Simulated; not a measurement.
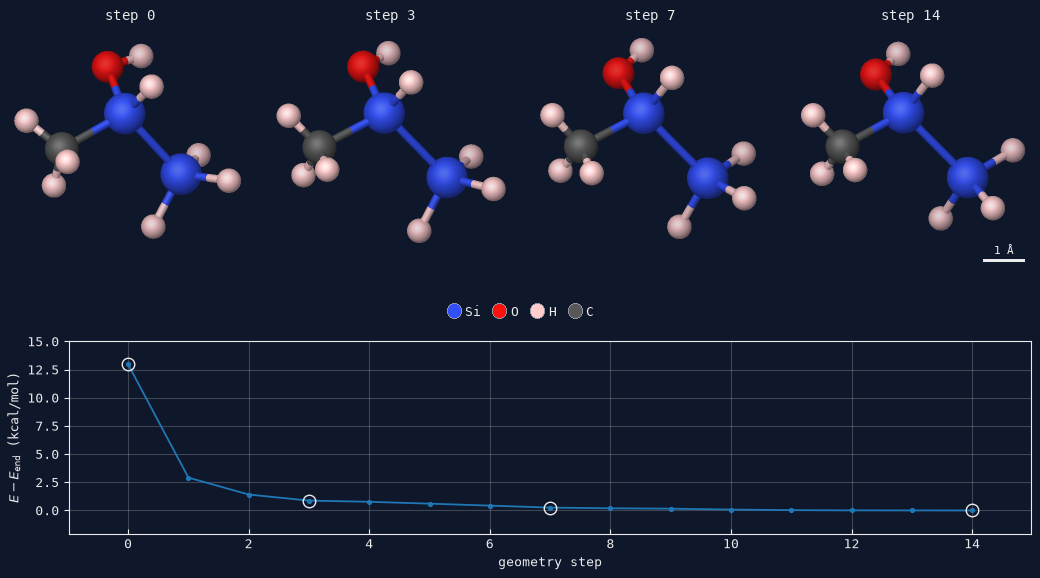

Frames of a relaxation of CH$_{8}$OSi$_{2}$, marked on the history of the run. Style: ball-and-stick. Shown at a tilt.

The run prepares the start of a later molecular dynamics calculation, from a guessed geometry.

All numbers below come from RKS B3LYP-D4/6-31G.

Input
```yaml
crystal:
  periodic: [false, false, false]
  atoms:
    - { symbol: Si, position_ang: [0.0, 0.0, 0.0] }
    - { symbol: O, position_ang: [0.0, 0.0, 1.68] }
    - { symbol: H, position_ang: [-0.9095, -0.2814, 2.0171] }
    - { symbol: C, position_ang: [1.7634, 0.0, -0.6227] }
    - { symbol: H, position_ang: [2.1111, -1.0463, -0.7509] }
    - { symbol: H, position_ang: [1.8119, 0.5276, -1.5981] }
    - { symbol: H, position_ang: [2.4154, 0.5187, 0.1108] }
    - { symbol: H, position_ang: [-0.6877, 1.1914, -0.4862] }
    - { symbol: Si, position_ang: [-1.0456, -1.8115, -0.7393] }
    - { symbol: H, position_ang: [-1.7029, -2.4846, 0.3772] }
    - { symbol: H, position_ang: [-2.0454, -1.4265, -1.7311] }
    - { symbol: H, position_ang: [-0.0777, -2.7173, -1.3511] }
basis:
  gaussian: { orbitals: "6-31G" }
hamiltonian:
  xc: b3lyp
  dispersion: d4
relax:
  f_tol: 0.02
  max_steps: 40
output:
  orbitals: {}
```

Run as
```bash
dft run input.yaml --threads 1 --pin off --max-ram 2048MiB --backend cpu --events-out ev --progress --plain --runs-dir out
```

Describe the path.

The energy falls by 13.0 kcal/mol in 14 geometry steps. Largest force component: 2.5 eV/Å at the start, 0.019 eV/Å at the end. The atom that moves furthest after the best rigid fit is H10 (1.02 Å). Largest moves by element: H 1.02 Å, O 0.41 Å, Si 0.18 Å, C 0.16 Å. Among the contacts that change: Si1–Si9 2.218 → 2.374 Å, Si1–O2 1.680 → 1.744 Å, Si1–H8 1.459 → 1.514 Å, Si9–H12 1.460 → 1.504 Å. Among the angles between lasting bonds that change: Si1–O2–H3 109.5° → 122.9°, O2–Si1–C4 109.4° → 104.7°, C4–Si1–Si9 109.5° → 112.1°. Among other motions, groups turn about Si1–Si9 by about 45°, Si1–C4 by about 30°. From step 0 to 3: H atoms move most (0.38 Å), energy −12.1 kcal/mol. From step 3 to 7: H10 moves most (0.39 Å), energy −0.62 kcal/mol. From step 7 to 14: H atoms move most (0.38 Å), energy −0.25 kcal/mol.

| step | E − E(0), kcal/mol | largest force component, eV/Å |
| --- | --- | --- |
| 0 | 0.00 | 2.4632 |
| 1 | -10.05 | 1.0220 |
| 2 | -11.55 | 0.2450 |
| 3 | -12.09 | 0.2234 |
| 4 | -12.20 | 0.1486 |
| 5 | -12.36 | 0.2833 |
| 6 | -12.54 | 0.1379 |
| 7 | -12.72 | 0.0835 |
| 8 | -12.77 | 0.1753 |
| 9 | -12.81 | 0.2112 |
| 10 | -12.89 | 0.1166 |
| 11 | -12.94 | 0.0230 |
| 12 | -12.96 | 0.0447 |
| 13 | -12.96 | 0.0369 |
| 14 | -12.97 | 0.0191 |

Timing: the B3LYP-D4/6-31G relaxation behind this (12 atoms in its input) took 59 s of wall time on one thread of Arm Neoverse V1, with a peak memory of 0.14 GiB. The host was shared with other jobs. The program was a development build.
